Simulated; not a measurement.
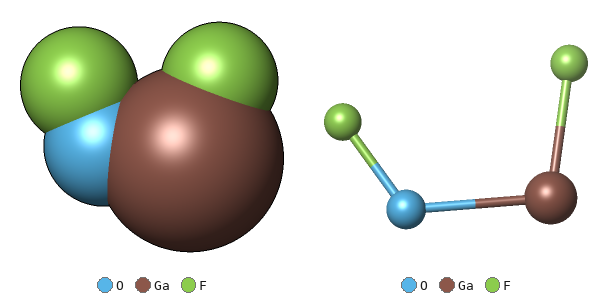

The same structure drawn twice, from different directions.

Charge −1, singlet. The computed structure is the end point of a PBE0-D4/def2-TZVPD optimisation. No frequency run is at hand to confirm it as a minimum.

### Count the atoms of each element.

GaOF2(-), 4 atoms: 1 gallium, 1 oxygen and 2 fluorine.

### What is the point group of this geometry?

Cs.

The PBE0-D4/def2-TZVPD run behind this (4 atoms in its input) took 56 s on 2 threads of Arm Neoverse V2. The host was shared with other jobs. The program was a development build.
